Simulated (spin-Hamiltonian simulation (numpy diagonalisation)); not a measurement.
# Simulated EPR of tetrahedral Co²⁺

The curve is the simulated first-derivative EPR signal of high-spin Co²⁺ in a tetrahedral site in a powder at 9.3 GHz. The parameters are chosen ones, not those of a real sample.

| parameter | value |
| --- | --- |
| electron spin S | 3/2 |
| g along x, y, z | 2.3186, 2.3289, 2.2941 |
| D, E (MHz) | −20900, 0 |
| A(⁵⁹Co) along x, y, z (MHz) | 28.2, 40.4, 26.4 |
| isotopes | natural |
| neighbouring atoms | 4 × C, 16.7 MHz (isotropic) and a dipolar part of 5.00 MHz to ¹³C |
| microwave frequency (GHz) | 9.3 |
| line width, peak to peak (mT) | 9.9 |

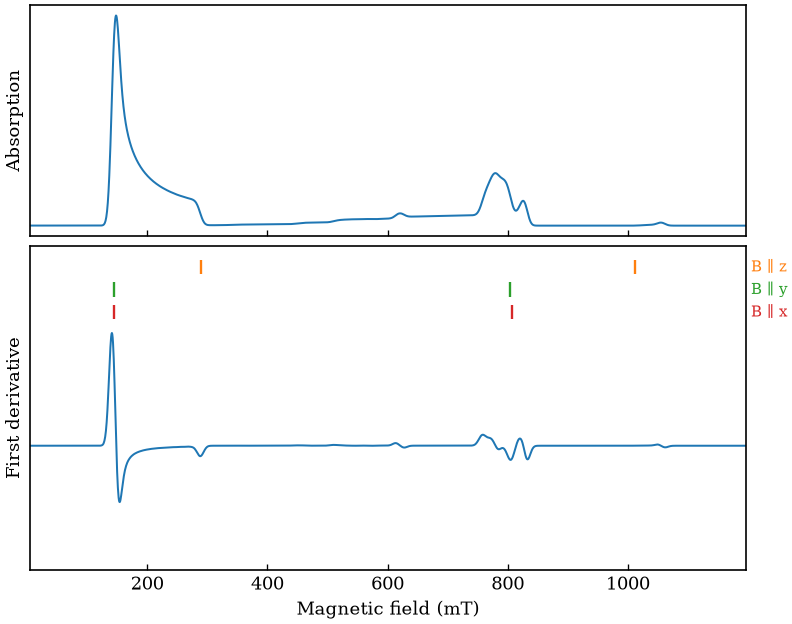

The marks above the curve show where single crystallites absorb with the field along the named axis, hyperfine splitting left out. |D| is larger than the microwave quantum (20.9 GHz against 9.3 GHz), so many lines appear far from the 287 mT that g alone would give: the marked ones lie between 144 and 1012 mT. Peaks without a mark come from field directions between the axes. The first ones correspond to effective g values of 4.61 for a field along y, 4.59 for a field along x and 2.29 for a field along z.
